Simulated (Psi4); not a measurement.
## Optimise calculation of CuNH4 (charge −1)

The run: optimise calculation of CuNH4 (Cu(NH3)H), charge −1, multiplicity 2. Method and program: tau-HCTH/STO-6G, UKS (Psi4 1.11).

The run did not end well. The geometry comes from this level: GFN2-xTB.

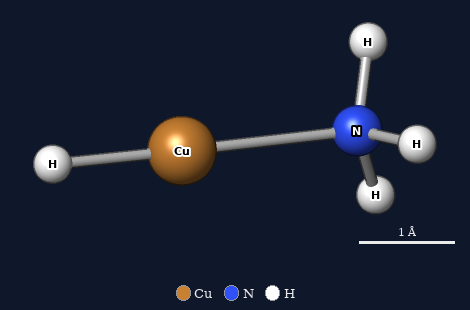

Figure 1. The input geometry (ball-and-stick view, seen at a tilt). Sticks mark near contacts. Bond lengths as drawn: Cu–H 1.45 Å, Cu–N 1.97 Å and H–N 1.02 Å.

Input (run.py):
```python
import psi4

psi4.set_memory('1600 MB')
psi4.set_num_threads(1)
psi4.set_output_file('run.log', False)

with open('cuh4n.xyz') as f:
    atoms = ''.join(f.readlines()[2:])
geom = psi4.geometry('-1 2\n' + atoms + 'symmetry c1')

psi4.set_options(dict(reference='uks', scf_type='df', geom_maxiter=50, d_convergence=1e-06, maxiter=100, mom_start=5))

energy_value, wavefunction = psi4.optimize("t-hcth/STO-6G", molecule=geom, return_wfn=True)
print(f'total energy {energy_value:.8f} hartree = {energy_value * 27.211386:.5f} eV')
print(geom.to_string(dtype='xyz', units='Angstrom'))
```

File cuh4n.xyz:
```
6
CuH4N
Cu    -0.012740     0.006930    -1.240190
N      0.000760    -0.001200     0.729060
H     -0.413680     0.860500     1.078460
H      0.964450    -0.071390     1.049950
H     -0.532190    -0.799250     1.068800
H     -0.006600     0.004410    -2.686070
```

Machine: 1 thread of Intel Xeon (Granite Rapids), 16 GiB of memory available, shared host.

Command:
```bash
python run.py
```

Log:
```
-----------------------------------------

    			 OPTKING 3.0: for geometry optimizations

    			        with contributions from

    			-----------------------------------------

		 -- Optimization Parameters --
	GEOM_MAXITER                   =              50
	ALG_GEOM_MAXITER               =              50
	PRINT                          =               1
	OPT_TYPE                       =             MIN
	STEP_TYPE                      =             RFO
	PROGRAM                        =            PSI4
	STEEPEST_DESCENT_TYPE          =         OVERLAP
	CONJUGATE_GRADIENT_TYPE        =        FLETCHER
	OPT_COORDINATES                =        INTERNAL
	RFO_FOLLOW_ROOT                =           False
	RFO_ROOT                       =               0
	ACCEPT_SYMMETRY_BREAKING       =           False
	DYNAMIC_LVL                    =               0
	DYNAMIC_LVL_MAX                =               0
	IRC_STEP_SIZE                  =             0.2
	IRC_DIRECTION                  =         FORWARD
	IRC_POINTS                     =              20
	IRC_MODE                       =          NORMAL
	IRC_CONVERGENCE                =            -0.7
	INTRAFRAG_STEP_LIMIT           =             0.5
	INTRAFRAG_STEP_LIMIT_MIN       =           0.001
	INTRAFRAG_STEP_LIMIT_MAX       =             1.0
	INTERFRAG_STEP_LIMIT           =             0.5
	INTERFRAG_STEP_LIMIT_MIN       =           0.001
	INTERFRAG_STEP_LIMIT_MAX       =             1.0
	ENSURE_BT_CONVERGENCE          =           False
	SIMPLE_STEP_SCALING            =           False
	CONSECUTIVE_BACKSTEPS          =               0
	RFO_NORMALIZATION_MAX          =             100
	RSRFO_ALPHA_MAX                =     100000000.0
	PRINT_TRAJECTORY_XYZ_FILE      =           False
	WRITE_TRAJECTORY               =           False
	FROZEN_DISTANCE                =
	FROZEN_BEND                    =
gradient() will perform analytic gradient computation.

   => Loading Basis Set <=

    Name: STO-6G
    Role: ORBITAL
    Keyword: BASIS

         ---------------------------------------------------------
                                   SCF
                              UKS Reference
                        1 Threads,   1525 MiB Core
         ---------------------------------------------------------

  ==> Geometry <==

    Molecular point group: c1
    Full point group: C1

    Geometry (in Angstrom), charge = -1, multiplicity = 2:

       Center              X                  Y                   Z               Mass
    ------------   -----------------  -----------------  -----------------  -----------------
         CU          -0.003118350061     0.001822498768    -0.408703655708    62.929597720000
         N            0.010381649939    -0.006307501232     1.560546344292    14.003074004430
         H           -0.404058350061     0.855392498768     1.909946344292     1.007825032230
         H            0.974071649939    -0.076497501232     1.881436344292     1.007825032230
         H           -0.522568350061    -0.804357501232     1.900286344292     1.007825032230
         H            0.003021649939    -0.000697501232    -1.854583655708     1.007825032230

  Running in c1 symmetry.

  Rotational constants: A =      6.03993  B =      0.27928  C =      0.27927 [cm^-1]
  Rotational constants: A = 181072.55859  B =   8372.54615  C =   8372.43096 [MHz]
  Nuclear repulsion =   96.955279828491442

  Charge       = -1
  Multiplicity = 2
  Electrons    = 41
  Nalpha       = 21
  Nbeta        = 20

  ==> Algorithm <==

  SCF Algorithm Type is DF.
  DIIS enabled.
  MOM enabled.
  Fractional occupation disabled.
  Guess Type is SAD.
  Energy threshold   = 1.00e-08
  Density threshold  = 1.00e-06
  Integral threshold = 1.00e-12

  ==> Primary Basis <==

  Basis Set: STO-6G
    Blend: STO-6G
    Number of shells: 15
    Number of basis functions: 27
    Number of Cartesian functions: 28
    Spherical Harmonics?: true
    Max angular momentum: 2

  ==> DFT Potential <==

   => LibXC <=

    Version 7.1.2

   => Composite Functional: T-HCTH <=

    Tau HCTH Meta-GGA XC Functional

    Deriv               =              1
    GGA                 =           TRUE
    Meta                =           TRUE

    Exchange Hybrid     =          FALSE
    MP2 Hybrid          =          FALSE

   => Exchange Functionals <=

    1.0000   XC_MGGA_X_TAU_HCTH

   => Correlation Functionals <=

    1.0000   XC_GGA_C_TAU_HCTH

   => LibXC Density Thresholds  <==

    XC_GGA_C_TAU_HCTH:  1.00E-14
    XC_MGGA_X_TAU_HCTH:  1.00E-15

   => Molecular Quadrature <=

    Radial Scheme          =       TREUTLER
    Pruning Scheme         =           NONE
    Nuclear Scheme         =       TREUTLER

    Blocking Scheme        =         OCTREE
    BS radius alpha        =              1
    Pruning alpha          =              1
    Radial Points          =             75
    Spherical Points       =            302
    Total Points           =         129849
    Total Blocks           =           1024
    Max Points             =            256
    Max Functions          =             27
    Weights Tolerance      =       1.00E-15

   => Loading Basis Set <=

    Name: (STO-6G AUX)
    Role: JKFIT
    Keyword: DF_BASIS_SCF

  ==> Integral Setup <==

  DFHelper Memory: AOs need 0.004 GiB; user supplied 0.912 GiB.
  SCF_SUBTYPE=INCORE selected. In-core MEM_DF algorithm will be used.
  Using in-core AOs.

  ==> MemDFJK: Density-Fitted J/K Matrices <==

    J tasked:                   Yes
    K tasked:                    No
    wK tasked:                   No
    Memory [MiB]:               933
    Algorithm:                 Core
    Schwarz Cutoff:           1E-12
    Mask sparsity (%):       1.3717
    Fitting Condition:        1E-10

   => Auxiliary Basis Set <=

  Basis Set: (STO-6G AUX)
    Blend: DEF2-UNIVERSAL-JKFIT
    Number of shells: 107
    Number of basis functions: 413
    Number of Cartesian functions: 550
    Spherical Harmonics?: true
    Max angular momentum: 6

  Cached 100.0% of DFT collocation blocks in 0.206 [GiB].

  Minimum eigenvalue in the overlap matrix is 2.2707280750E-01.
  Reciprocal condition number of the overlap matrix is 9.2226196914E-02.
    Using symmetric orthogonalization.

  ==> Pre-Iterations <==

  SCF Guess: Superposition of Atomic Densities via on-the-fly atomic UHF (no occupation information).

   -------------------------
    Irrep   Nso     Nmo
   -------------------------
     A         27      27
   -------------------------
    Total      27      27
   -------------------------

  ==> Iterations <==

                           Total Energy        Delta E     RMS |[F,P]|

   @DF-UKS iter SAD: -1688.10507506430804   -1.68811e+03   0.00000e+00
   @DF-UKS iter   1: -1687.09322234568367    1.01185e+00   3.24719e-02 DIIS/ADIIS
   @DF-UKS iter   2: -1656.52936005172978    3.05639e+01   1.23727e-01 ADIIS
   @DF-UKS iter   3: -1687.24607182289469   -3.07167e+01   4.12503e-02 DIIS/ADIIS
   @DF-UKS iter   4: -1685.80732358174851    1.43875e+00   6.24135e-02 DIIS/ADIIS
   @DF-UKS iter   5: -1689.40931290097092   -3.60199e+00   9.10859e-03 DIIS/ADIIS/MOM
   @DF-UKS iter   6: -1689.34377592865667    6.55370e-02   1.33720e-02 DIIS/ADIIS/MOM
   @DF-UKS iter   7: -1686.53589150078437    2.80788e+00   3.98186e-03 DIIS/ADIIS/MOM
   @DF-UKS iter   8: -1686.56198884419950   -2.60973e-02   3.41197e-03 DIIS/ADIIS/MOM
   @DF-UKS iter   9: -1654.12302859643842    3.24390e+01   1.67509e-02 DIIS/ADIIS/MOM
[... 81 lines of further cycles ...]
   @DF-UKS iter  91: -1604.27831218476035    8.10742e+00   1.74613e-02 DIIS/ADIIS/MOM
   @DF-UKS iter  92: -1610.80826878147468   -6.52996e+00   9.51638e-03 DIIS/ADIIS/MOM
   @DF-UKS iter  93: -1610.78193124433847    2.63375e-02   9.00664e-03 DIIS/ADIIS/MOM
   @DF-UKS iter  94: -1612.38302030496652   -1.60109e+00   8.07745e-03 DIIS/ADIIS/MOM
   @DF-UKS iter  95: -1607.27193574311787    5.11108e+00   1.65719e-02 DIIS/ADIIS/MOM
   @DF-UKS iter  96: -1610.45718724100834   -3.18525e+00   8.73646e-03 DIIS/ADIIS/MOM
   @DF-UKS iter  97: -1613.37178387776953   -2.91460e+00   9.60848e-03 DIIS/ADIIS/MOM
   @DF-UKS iter  98: -1639.99805816715730   -2.66263e+01   2.73534e-02 DIIS/ADIIS/MOM
   @DF-UKS iter  99: -1634.93936282658956    5.05870e+00   1.74167e-02 DIIS/ADIIS/MOM
   @DF-UKS iter 100: -1634.85055483879160    8.88080e-02   1.55668e-02 DIIS/ADIIS/MOM

PsiException: Could not converge SCF iterations in 100 iterations.

  Failed to converge.
```

Standard output:
```
Traceback (most recent call last):
  [frames left out]
psi4.driver.p4util.exceptions.SCFConvergenceError: Could not converge SCF iterations in 100 iterations.
```

Outcome:

```json
{"quantity": "outcome", "value": "not converged"}
{"quantity": "wall time", "value": "21 s"}
{"quantity": "peak memory", "value": "0.45 GiB"}
```

The run did not converge: “psi4.driver.p4util.exceptions.SCFConvergenceError: Could not converge SCF iterations in 100 iterations.” Its last values are not results. The record of the run, not the program, notes: occupations held by overlap or a lasting level shift; may not be the lowest state.
